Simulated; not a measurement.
**C2H7NO2W (SMILES C[N]=[W]([CH3])(=[O])[OH]): density, localisation and related maps**

```xyz
13

C    -1.3977   -1.1021    1.5082
N    -0.4363   -0.3084    0.8296
W     0.0795    0.8973   -0.3255
C     1.1785   -0.2260   -1.7500
O    -1.2683    1.5286   -1.1667
O     1.1820    2.2236    0.4605
H    -2.4160   -0.8961    1.1601
H    -1.1867   -2.1642    1.3450
H    -1.3547   -0.9204    2.5871
H     1.5392    0.4399   -2.5404
H     0.5579   -0.9995   -2.2070
H     2.0324   -0.7109   -1.2690
H     1.4902    2.2382    1.3679
```

Geometry: PBE0-D4/def2-TZVP; core potentials replace the inner electrons of W.

Computed with an electronic-structure code, RKS PBE0-D4/def2-TZVPP.

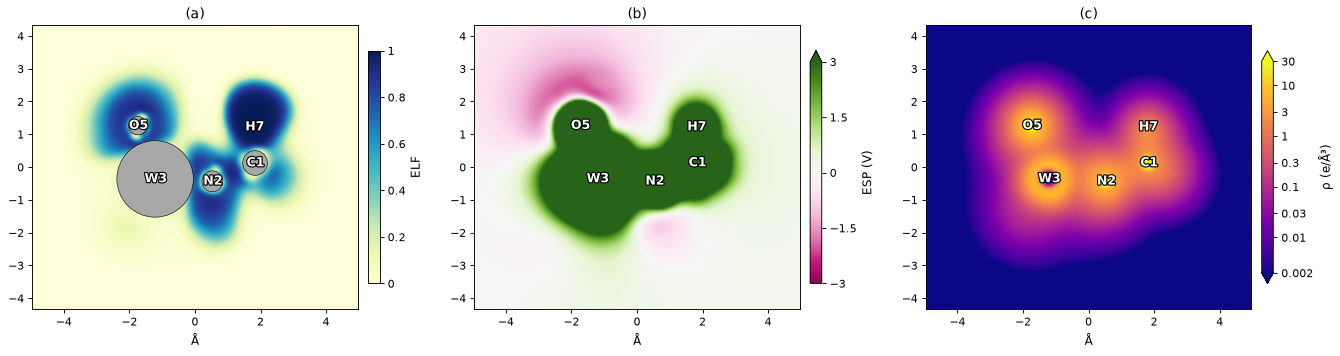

Figure 1. (a) ELF; (b) molecular electrostatic potential; (c) electron density on the plane of atoms C1, N2 and W3. Grey discs cover the atomic cores in the ELF map.

What does the map show?

Answer. Atoms in the plane: C, N, W, O and H.
C–N (1.42 Å): ρ at the midpoint is about 2 e/Å³; the ELF peaks at about 0.90 between the atoms; a covalent bond.
W–O (1.71 Å): ρ is about 1.8 e/Å³ halfway; the ELF peaks at about 0.80 in the valence shell of O, 0.5 Å from its nucleus, and drops to about 0.40 between the two atoms.
W–N (1.75 Å): ρ is about 1.7 e/Å³ halfway; the ELF peaks at about 0.75 in the valence shell of N, 0.5 Å from its nucleus, and drops to about 0.35 between the two atoms.
C–H (1.10 Å): the density is about 2 e/Å³ at the midpoint; the ELF climbs to about 1 towards the hydrogen, as it does in any bond to H; an ordinary covalent bond to hydrogen.
In this plane, outside the dense part of the molecule, the potential is most negative (−2.1 V) near O5.

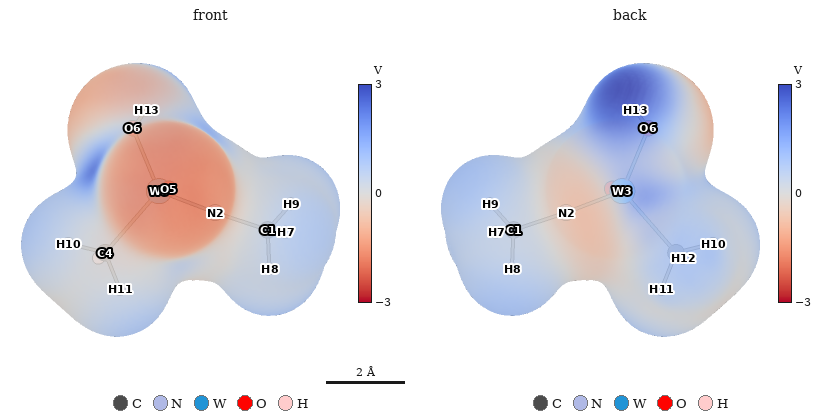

Figure 2. The electrostatic potential painted on the density surface at 0.002 e/bohr³, seen from the front and from behind; the colour scale runs from red (negative) to blue (positive).

Describe the electrostatic potential map.

Answer. The most negative region (about −1.8 V) lies over O5, the most positive (about +2.9 V) over H13. O5 is a likely acceptor of a hydrogen bond.

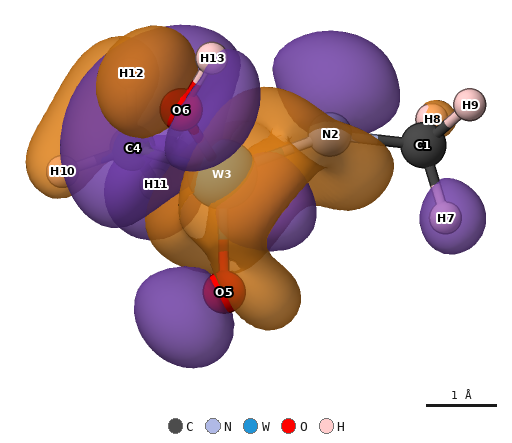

Figure 3. The LUMO at ±0.06 Å⁻³ᐟ² (orange and purple are the two phases), seen from one side.

Where does this orbital lie, and at what energy?

Answer. By Hirshfeld shares it lies mainly on W3 (about 60 %), O6 (about 10 %), N2 (about 10 %), O5 (about 5 %) and C4 (about 5 %). Its energy is −1.22 eV.

Cost: the PBE0-D4/def2-TZVPP single point behind this (13 atoms in its input) took 6.5 s of wall time on 4 threads of Arm Neoverse V1. Launch command: `dft run in.yaml --threads 4 --pin off --events-out ev --progress --plain --max-ram 11315MiB`. The host was shared, so the time is rough. The program was a development build.
